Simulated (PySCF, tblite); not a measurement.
# C₆H₁₀GeS: geometry, infrared bands and NMR shifts

What infrared bands and NMR shifts should C₆H₁₀GeS (`C#[C][GeH2]/[C](=C\C)SC`) show?

Computed with tblite 0.8.0 and PySCF 2.14.0, with density-fitted response routines of our own, on a single molecule in the gas phase. Atoms count from 0, in the outputs and in this text.

### Step 1. The starting structure

18 atoms, charge 0, multiplicity 1; geometry from: force field or distance geometry start.

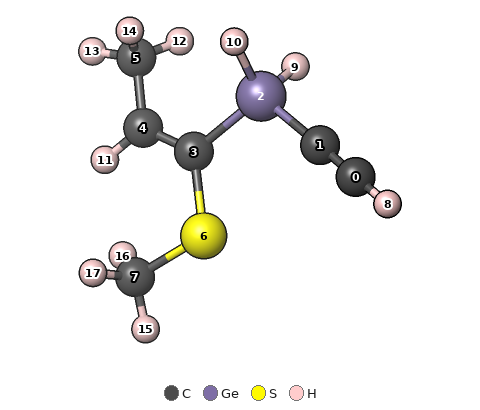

The starting geometry (carbon dark grey, germanium purple, sulfur yellow, hydrogen pink), atoms numbered.

### Step 2. Optimising the geometry with GFN2-xTB

What the job is given:

```
{"job": {"kind": "relax", "xc": "GFN2-xTB", "basis": "xTB"}, "charge": 0, "multiplicity": 1}
C     -0.548100     4.018900    -0.167600
C     -0.930600     2.881900    -0.314700
Ge    -1.497800     1.062600    -0.486800
C      0.030200    -0.094300    -0.354800
C     -0.114800    -1.410600    -0.295700
C     -1.459500    -2.067200    -0.364100
S      1.631800     0.723600    -0.281800
C      2.889200    -0.553300    -0.143500
H     -0.233700     5.027900    -0.040400
H     -2.169900     0.831800    -1.851900
H     -2.525700     0.791200     0.655800
H      0.763700    -2.067800    -0.219500
H     -1.973800    -1.705400    -1.265900
H     -1.293600    -3.150000    -0.371100
H     -2.045200    -1.808300     0.568400
H      3.883700    -0.143300    -0.420800
H      2.612300    -1.404000    -0.818300
H      2.972900    -0.927300     0.896200
```

The run is started by

```
> OMP_NUM_THREADS=1 python probes_run.py task.json out
```

One launch serves the whole session: the jobs run in the order shown.

The program printed:

```text
step      E/eV     max force
  0    -625.35453    1.287
  1    -625.46180    0.568
  2    -625.48199    2.473
  3    -625.51438    0.819
  4    -625.52945    0.343
  5    -625.54347    0.190
  6    -625.55056    0.274
  7    -625.55399    0.187
  8    -625.55741    0.155
  9    -625.56004    0.135
 10    -625.56176    0.096
 11    -625.56327    0.103
 12    -625.56500    0.100
 13    -625.56697    0.120
 14    -625.56889    0.144
 15    -625.57052    0.121
 16    -625.57192    0.086
 17    -625.57329    0.096
 18    -625.57458    0.105
 19    -625.57570    0.101
 20    -625.57675    0.075
 21    -625.57793    0.115
 22    -625.57926    0.126
 23    -625.58042    0.087
 24    -625.58114    0.062
 25    -625.58159    0.056
 26    -625.58206    0.060
 27    -625.58267    0.076
 28    -625.58342    0.081
 29    -625.58426    0.071
 30    -625.58510    0.070
 31    -625.58594    0.080
 32    -625.58683    0.069
 33    -625.58779    0.078
 34    -625.58873    0.070
 35    -625.58953    0.080
 36    -625.59018    0.071
 37    -625.59069    0.062
 38    -625.59118    0.071
 39    -625.59170    0.061
 40    -625.59214    0.052
 41    -625.59244    0.046
 42    -625.59274    0.047
 43    -625.59309    0.045
 44    -625.59400    0.088
 45    -625.59456    0.075
 46    -625.59516    0.052
 47    -625.59554    0.045
 48    -625.59586    0.035
 49    -625.59605    0.040
 50    -625.59617    0.032
 51    -625.59627    0.040
 52    -625.59638    0.033
 53    -625.59647    0.020
 54    -625.59653    0.019
 55    -625.59660    0.032
 56    -625.59672    0.044
 57    -625.59691    0.046
 58    -625.59714    0.044
 59    -625.59737    0.035
 60    -625.59762    0.038
 61    -625.59798    0.070
 62    -625.59854    0.090
 63    -625.59927    0.081
 64    -625.60007    0.077
 65    -625.60083    0.082
 66    -625.60156    0.084
 67    -625.60062    0.208
 68    -625.60292    0.077
 69    -625.60370    0.057
 70    -625.59700    0.453
 71    -625.60501    0.080
 72    -625.60560    0.066
 73    -625.59740    0.479
 74    -625.60636    0.057
 75    -625.60685    0.046
 76    -625.60588    0.278
 77    -625.60798    0.049
 78    -625.60844    0.062
 79    -625.60941    0.163
 80    -625.61023    0.092
 81    -625.61138    0.051
 82    -625.61219    0.068
 83    -625.61299    0.070
 84    -625.61388    0.080
 85    -625.61560    0.080
 86    -625.61738    0.084
 87    -625.61829    0.091
 88    -625.61908    0.072
 89    -625.62003    0.090
 90    -625.62242    0.146
 91    -625.62412    0.079
 92    -625.62586    0.121
 93    -625.62646    0.078
 94    -625.62701    0.057
 95    -625.62744    0.055
 96    -625.62811    0.064
 97    -625.62859    0.035
 98    -625.62875    0.029
 99    -625.62887    0.025
100    -625.62902    0.025
101    -625.62916    0.022
102    -625.62924    0.019
103    -625.62929    0.026
104    -625.62933    0.022
105    -625.62940    0.029
106    -625.62950    0.032
107    -625.62959    0.091
108    -625.62970    0.025
109    -625.62979    0.037
110    -625.62987    0.022
111    -625.62992    0.023
112    -625.63000    0.025
113    -625.63006    0.021
114    -625.63009    0.011
115    -625.63011    0.013
116    -625.63012    0.012
117    -625.63014    0.013
118    -625.63016    0.009
```

Along the way: (not every step is listed)

```csv
step,energy from step 0 (eV),largest force (eV/Å)
0,0.0000,1.2868
1,-0.1073,0.5679
2,-0.1275,2.4728
3,-0.1599,0.8191
4,-0.1749,0.3426
5,-0.1889,0.1902
6,-0.1960,0.2738
7,-0.1995,0.1866
8,-0.2029,0.1548
18,-0.2201,0.1047
28,-0.2289,0.0813
38,-0.2367,0.0708
48,-0.2413,0.0354
58,-0.2426,0.0441
68,-0.2484,0.0767
78,-0.2539,0.0622
88,-0.2646,0.0724
98,-0.2742,0.0293
108,-0.2752,0.0253
113,-0.2755,0.0213
114,-0.2756,0.0114
115,-0.2756,0.0132
116,-0.2756,0.0122
117,-0.2756,0.0128
118,-0.2756,0.0091
```

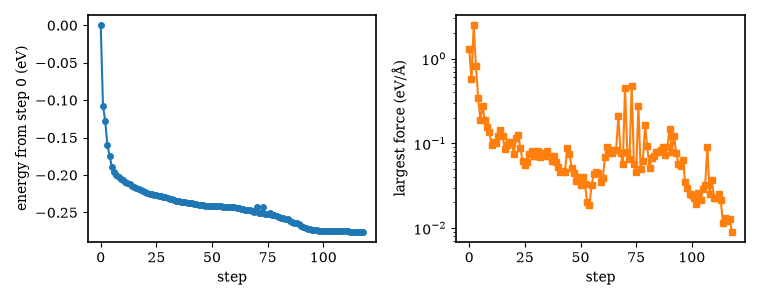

Energy and largest force along the relaxation.

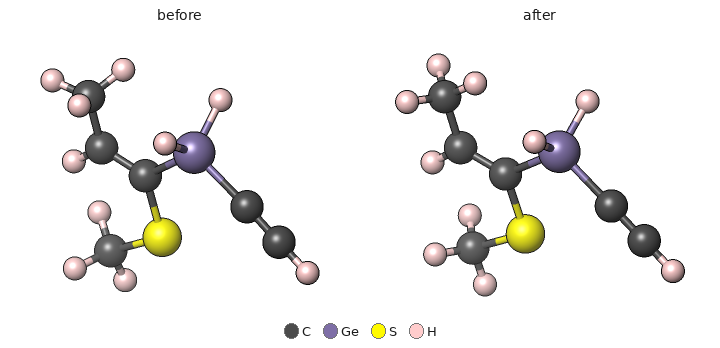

Before and after, at one scale.

Close pairs (by a distance rule), those that changed most:

```csv
bond,before (Å),after (Å),change (Å)
Ge2–H10,1.561,1.504,-0.056
Ge2–C3,1.921,1.965,+0.044
C5–H14,1.131,1.091,-0.040
C3–S6,1.800,1.761,-0.038
Ge2–H9,1.539,1.504,-0.035
C7–H16,1.121,1.086,-0.034
C7–H15,1.111,1.085,-0.026
C7–H17,1.108,1.086,-0.022
```

The end geometry stands in the next job.

### Step 3. Harmonic vibrations with GFN2-xTB

What the job is given:

```
{"job": {"kind": "ir", "xc": "GFN2-xTB", "basis": "xTB"}, "charge": 0, "multiplicity": 1}
C     -0.464672     4.043127    -0.304180
C     -0.860323     2.911804    -0.404391
Ge    -1.483470     1.128887    -0.544920
C      0.012756    -0.125853    -0.325575
C     -0.106828    -1.445200    -0.224383
C     -1.409468    -2.171864    -0.271647
S      1.540194     0.750404    -0.285918
C      2.808465    -0.539249    -0.118568
H     -0.116761     5.033340    -0.218932
H     -2.141980     0.972394    -1.888389
H     -2.529899     0.932050     0.517690
H      0.761160    -2.080094    -0.096764
H     -2.237089    -1.482462    -0.434438
H     -1.400302    -2.906380    -1.077189
H     -1.575863    -2.708415     0.663294
H      3.759411    -0.016279    -0.114927
H      2.760733    -1.217499    -0.965581
H      2.675175    -1.072390     0.818403
```

The program printed:

```text
mode    cm-1     km/mol
  1      27.7      0.27
  2      54.3      3.75
  3      70.5      0.07
  4     121.6      0.56
  5     158.1      2.62
  6     179.5      1.14
  7     181.9      0.04
  8     209.2      1.53
  9     234.1      0.43
 10     237.7      0.36
 11     275.9     20.81
 12     304.6      7.23
 13     425.8      5.14
 14     471.3     75.04
 15     484.3      5.49
 16     529.4     36.30
 17     641.8      7.14
 18     662.6     39.03
 19     687.1     47.76
 20     701.5    296.21
 21     722.8     49.27
 22     793.7     21.73
 23     824.3    202.65
 24     832.5     15.73
 25     930.1      0.92
 26     939.4     21.47
 27    1003.2     23.05
 28    1025.4      1.26
 29    1117.2      0.27
 30    1281.2      2.14
 31    1310.1      1.68
 32    1396.7      1.92
 33    1452.9      5.05
 34    1456.1      6.78
 35    1460.2      2.95
 36    1477.6      5.58
 37    1655.7      7.39
 38    1945.5    270.14
 39    1995.1    460.33
 40    2187.0     19.25
 41    2984.0     25.25
 42    3001.6     40.23
 43    3004.6     21.70
 44    3023.5      2.98
 45    3029.2      9.48
 46    3043.4     67.75
 47    3058.2      2.93
 48    3346.7      0.04
```

Which atoms move in the most intense modes:

```csv
cm⁻¹,km/mol,atoms
471,75.0,"H10 27 %, H9 27 %, C3 27 %"
687,47.8,"H8 62 %, H9 19 %, C0 11 %"
702,296.2,"H10 47 %, H9 22 %, H8 20 %"
723,49.3,"C7 55 %, S6 31 %"
824,202.7,"H10 49 %, H9 48 %"
1946,270.1,"H10 50 %, H9 49 %"
1995,460.3,"H9 49 %, H10 49 %"
3043,67.8,H11 90 %
```

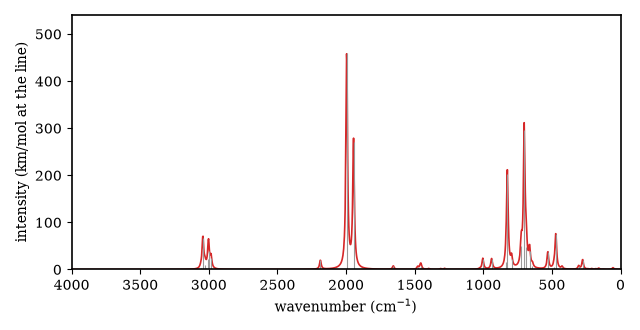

The infrared spectrum from these modes, unscaled. Lines are broadened to a width of 14 cm⁻¹ (Lorentzian).

### Step 4. Nuclear shieldings: PBE0/pcSseg-1

The job, as its differences from that of step 3:

```diff
@@ -1,2 +1,2 @@
-{"job": {"kind": "ir", "xc": "GFN2-xTB", "basis": "xTB"}, "charge": 0, "multiplicity": 1}
+{"job": {"kind": "nmr", "xc": "PBE0", "basis": "pcSseg-1"}, "charge": 0, "multiplicity": 1}
 C     -0.464672     4.043127    -0.304180
```

Method: GIAO PBE0/pcSseg-1 NMR shielding, non-relativistic, gas phase.

The program printed:

```text
coarse grid: 69536 points
cycle   1  E = -2708.7010959637  dE =  1.908e-01  |g| = 9.668e-01  |ddm| = 4.241e+00
cycle   2  E = -2708.6786877821  dE =  2.241e-02  |g| = 9.927e-01  |ddm| = 1.348e+00
cycle   3  E = -2708.7947292014  dE = -1.160e-01  |g| = 1.034e-01  |ddm| = 7.809e-01
cycle   4  E = -2708.7957663933  dE = -1.037e-03  |g| = 6.708e-02  |ddm| = 1.841e-01
cycle   5  E = -2708.7969685926  dE = -1.202e-03  |g| = 1.058e-02  |ddm| = 7.548e-02
cycle   6  E = -2708.7969886399  dE = -2.005e-05  |g| = 4.757e-03  |ddm| = 1.366e-02
cycle   7  E = -2708.7969934550  dE = -4.815e-06  |g| = 2.050e-03  |ddm| = 5.341e-03
final grid: 145752 points
cycle   8  E = -2708.7971053074  dE =  3.972e-06  |g| = 4.472e-03  |ddm| = 5.503e-03
cycle   9  E = -2708.7970834130  dE =  2.189e-05  |g| = 1.029e-02  |ddm| = 1.029e-02
cycle  10  E = -2708.7971104016  dE = -2.699e-05  |g| = 3.504e-04  |ddm| = 7.018e-03
cycle  11  E = -2708.7971104314  dE = -2.981e-08  |g| = 6.249e-05  |ddm| = 3.934e-04
cycle  12  E = -2708.7971104325  dE = -1.118e-09  |g| = 1.216e-05  |ddm| = 9.914e-05
cycle  13  E = -2708.7971104326  dE = -3.320e-11  |g| = 3.846e-06  |ddm| = 1.227e-05
converged SCF energy = -2708.7971104326

GIAO shielding tensors (ppm)
atom      isotropic    diamagn.    paramagn.     s11        s22        s33       span
  0 C       80.124     260.128    -180.004     -8.806     -3.534    252.714    261.520
  1 C      103.515     266.135    -162.620      7.578     11.576    291.391    283.813
  2 Ge    1540.638    2751.840   -1211.202   1459.851   1546.937   1615.128    155.277
  3 C       50.585     265.386    -214.801    -42.478     51.365    142.868    185.346
  4 C       57.999     255.389    -197.390    -47.940     58.599    163.338    211.278
  5 C      163.331     248.524     -85.192    150.129    157.084    182.781     32.653
  6 S      465.535    1059.220    -593.684    320.269    411.580    664.757    344.488
  7 C      167.193     253.628     -86.436    154.796    163.928    182.853     28.057
  8 H       29.808      33.564      -3.755     24.215     24.681     40.529     16.314
  9 H       27.009      27.113      -0.103     19.835     22.624     38.569     18.734
 10 H       26.947      27.514      -0.567     19.533     23.016     38.293     18.760
 11 H       26.190      35.106      -8.917     22.130     25.015     31.423      9.293
 12 H       30.077      30.841      -0.763     24.371     32.543     33.318      8.947
 13 H       29.647      28.039       1.608     25.603     27.057     36.281     10.679
 14 H       29.615      28.739       0.876     25.680     26.879     36.285     10.605
 15 H       29.549      29.684      -0.135     24.472     26.800     37.374     12.902
 16 H       29.602      31.596      -1.994     24.885     27.170     36.750     11.865
 17 H       29.571      32.259      -2.689     24.813     27.082     36.817     12.003
```

It took 44 s on 1 thread of Arm Neoverse V1, shared host; peak memory 0.91 GiB.

Shifts follow as δ = σ(reference) − σ, with reference shieldings (ppm) from runs at the same level and on the same kind of geometry: 1H TMS 31.72, 13C TMS 186.9, 33S CS2 504, 73Ge GeMe4 1331. The references are single molecules in the gas phase. Atoms listed in one row are averaged.

```csv
atoms,environment,σ (ppm),δ (ppm)
C3,fully substituted alkene carbon,50.6,136.3
C4,alkene CH,58.0,128.9
C0,terminal alkyne carbon,80.1,106.8
C1,alkyne carbon,103.5,83.4
C5,allylic methyl carbon,163.3,23.6
C7,methyl carbon bonded to S,167.2,19.7
H11,hydrogen on an alkene CH,26.19,5.53
"H9, H10",hydrogen on a germanium bonded to 2 C,26.98,4.74
"H15, H16, H17",hydrogen on a methyl carbon bonded to S,29.57,2.14
"H12, H13, H14",hydrogen on an allylic methyl carbon,29.78,1.94
H8,hydrogen on a terminal alkyne carbon,29.81,1.91
Ge2,"germanium bonded to 2 C, 2 H",1541,-210
S6,sulfide sulfur,466,38
```

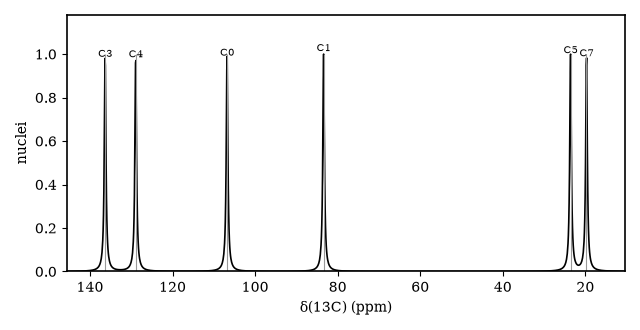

13C lines at the computed shifts, without couplings. Lines are broadened to a width of 0.47 ppm (Lorentzian).

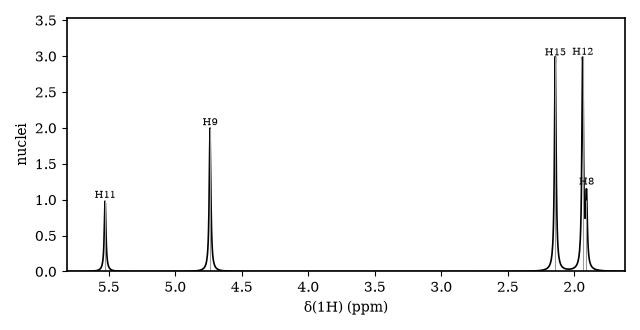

1H lines at the computed shifts, without couplings. Lines are broadened to a width of 0.01 ppm (Lorentzian).

Charges from the same density, by scheme (e):

```csv
atoms,Mulliken,IAO,Hirshfeld,ESP fit
C0,-0.27,-0.19,-0.09,-0.33
C1,-0.16,-0.29,-0.16,-0.16
Ge2,0.72,0.66,0.35,0.42
C3,-0.60,-0.36,-0.11,-0.27
C4,-0.17,-0.17,-0.06,0.08
C5,-0.22,-0.41,-0.11,-0.43
S6,0.07,0.17,0.02,-0.05
C7,-0.40,-0.51,-0.12,-0.51
```

Hirshfeld charges:

C0 -0.09; C1 -0.16; Ge2 0.35; C3 -0.11; C4 -0.06; C5 -0.11; S6 0.02; C7 -0.12; H8 0.10; H9 -0.06; H10 -0.06; H11 0.04; H12 0.04; H13 0.05; H14 0.05; H15 0.06; H16 0.05; H17 0.05

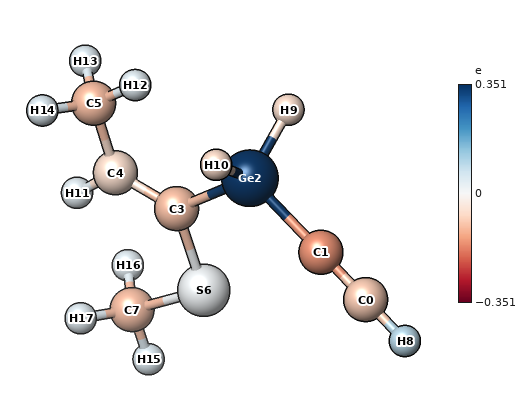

Hirshfeld charges, as colours on the atoms.

Mayer bond orders: C0–C1 2.67, C1–Ge2 0.83, Ge2–C3 0.76, C3–C4 1.79, C4–C5 1.08, C3–S6 1.08, S6–C7 1.01.

### Step 5. Outcome

```
                                                              quantity                                      value
                             strongest single infrared mode (GFN2-xTB)                      1995 cm⁻¹, 460 km/mol
                                          zero-point energy (GFN2-xTB)                              81.4 kcal/mol
                                13C shifts against TMS (PBE0/pcSseg-1)  136.3, 128.9, 106.8, 83.4, 23.6, 19.7 ppm
1H shifts against TMS (PBE0/pcSseg-1, means over atoms taken as alike)           5.53, 4.74, 2.14, 1.94, 1.91 ppm
                             73Ge shifts against GeMe4 (PBE0/pcSseg-1)                                   -210 ppm
                                33S shifts against CS2 (PBE0/pcSseg-1)                                     38 ppm
```

In words: The optimisation took 118 steps and gained 0.276 eV; among the close pairs (by a distance rule), Ge2–H10 changed most, from 1.561 to 1.504 Å. All 48 modes are real, so the xTB geometry is a minimum. The strongest single mode, at 1995 cm⁻¹, moves mainly H9 and H10. GFN2-xTB is a fitted tight-binding method: band positions and strengths are rough. Its intensities can rank the bands wrongly. H11 (hydrogen on an alkene CH) lies farthest downfield among hydrogen, at 5.53 ppm; olefinic region. At PBE0/pcSseg-1: Shielding is most anisotropic at S6 (span 344 ppm, paramagnetic term -594 ppm). Spin-orbit coupling is left out, which matters for shieldings and couplings at and beside the heavy atoms.
